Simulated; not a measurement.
# GeH2 + AsH3: a complex and its separated parts

Aim: how far the complex at one end of a reaction step lies below its separated, relaxed parts, level by level.

Computed with an electronic-structure code, Gaussian basis. Level: PBE0-D4/def2-TZVP structures, single points in def2-TZVPP, no counterpoise correction.

Levels: SPW92, PBE-D4, BLYP-D4, r2SCAN-D4, B97M-V, PBE0-D4, B3LYP-D4, r2SCAN0-D4, BHLYP-D4, CAM-B3LYP-D4, wB97X-V, wB97M-V, B2PLYP, PBE-QIDH, RPA on PBE, Hartree-Fock, MP2, CCSD, CCSD(T).

Correlated methods freeze the cores. Filled d shells of the heavier atoms are correlated. B3LYP uses VWN-RPA correlation. B2PLYP carries no dispersion term here.

56 further runs of the same task are left out: 56 set aside as unsound or not needed.

## Step 1: The system as given

The complex: 7 atoms, charge 0, spin multiplicity 1.

Atoms are counted from 1 here; the program's logs count them from 0.

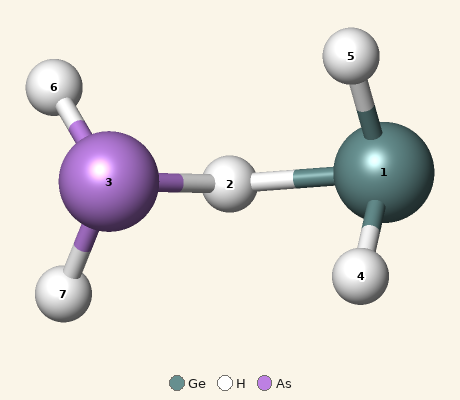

As it starts; germanium teal, hydrogen white, arsenic purple; atoms are numbered from 1 in the order of the file.

Geometry (Å):

```xyz
7

Ge   -1.65038    0.39848    0.21628
H    -0.32720   -0.54974   -0.47530
As    1.21596   -0.11771   -0.01203
H    -0.98465    1.80379   -0.08745
H    -1.11002    0.32407    1.70366
H     1.37100   -1.62610    0.16498
H     1.48530   -0.23279   -1.51025
```

Its parts: GeH2 holds atoms 1, 4, 5; AsH3 holds atoms 2, 3, 6, 7. Each part counts its atoms afresh in its own runs.

## Step 2: Relaxing GeH2 alone

File relax-a/in.yaml:

```yaml
crystal:
  periodic: [false, false, false]
  atoms:
    - {symbol: Ge, position_ang: [-1.650384, 0.398483, 0.216284]}
    - {symbol: H, position_ang: [-0.984651, 1.803789, -0.087447]}
    - {symbol: H, position_ang: [-1.110023, 0.324068, 1.703664]}
basis:
  gaussian: {orbitals: def2-TZVP}
hamiltonian: {xc: pbe0, dispersion: d4}
relax: {f_tol: 0.005, max_steps: 200}
```

Started as:

```console
$ dft run in.yaml --threads 2 --pin off --events-out ev --progress --plain --max-ram 4352MiB
```

After this run come: Relaxing AsH3 alone; SPW92/def2-TZVPP; PBE-D4/def2-TZVPP; BLYP-D4/def2-TZVPP; r2SCAN-D4/def2-TZVPP; B97M-V/def2-TZVPP; PBE0-D4/def2-TZVPP; B3LYP-D4/def2-TZVPP; r2SCAN0-D4/def2-TZVPP; BHLYP-D4/def2-TZVPP; CAM-B3LYP-D4/def2-TZVPP; wB97X-V/def2-TZVPP; wB97M-V/def2-TZVPP; B2PLYP/def2-TZVPP; PBE-QIDH/def2-TZVPP; RPA on PBE/def2-TZVPP; CCSD(T)/def2-TZVPP; MP2/def2-QZVPP; Vibrations of GeH2; Vibrations of AsH3.

**Question.** What will these runs give? Wanted: complex less parts, CCSD(T)/def2-TZVPP; with zero-point energy; largest T1 diagnostic.

The runs gave:

| quantity | value |
| --- | --- |
| complex less parts, CCSD(T)/def2-TZVPP | -26.7 kJ/mol |
| with zero-point energy | -17.5 kJ/mol |
| largest T1 diagnostic | 0.014 |

What this shows: At CCSD(T) the complex lies 26.7 kJ/mol below its parts. The functionals run from B2PLYP, off by +0.6 kJ/mol, to SPW92, off by -62.2 kJ/mol, against CCSD(T). Mean unsigned error by rung: LDA 62.2, GGA 23.8, meta-GGA 18.9, hybrid 12.6, range-separated hybrid 1.8, double hybrid 5.1 kJ/mol. PBE-D4 gives a relative energy 32.4 kJ/mol too low, outside chemical accuracy (1 kcal/mol, 4.2 kJ/mol). The complex's frequency run has imaginary modes: the structure is no minimum, so both the energy and the zero-point correction are in doubt. No counterpoise was applied, and triple zeta lacks some correlation, so the CCSD(T) reference has a basis error of its own, and close matches with it are partly luck. The restricted Hartree–Fock reference is unstable towards an unrestricted one at one or more of these structures.

Time and hardware: 120 of the runs behind this (inputs of 3 to 7 atoms) took 0.2 to 90 s of wall time each (median 2.1 s), on 2 threads of Arm Neoverse V1. Of these: BLYP-D4/def2-TZVPP (5 runs, 3 to 7 atoms), 0.4 to 2 s each; PBE0-D4/def2-TZVP relaxation (2 runs, 3 to 4 atoms), 1.6 to 3.3 s each; CAM-B3LYP-D4/def2-TZVPP (5 runs, 3 to 7 atoms), 0.55 to 3.4 s each; wB97X-V/def2-TZVPP (5 runs, 3 to 7 atoms), 1.2 to 8.5 s each; MP2/def2-QZVPP (5 runs, 3 to 7 atoms), 1.8 to 22 s each; PBE0-D4/def2-TZVP vibrational analysis (5 runs, 3 to 7 atoms), 2.1 to 90 s each. Each time covers all that its run computed. The hosts were shared, so the times are rough. The program was a development build.
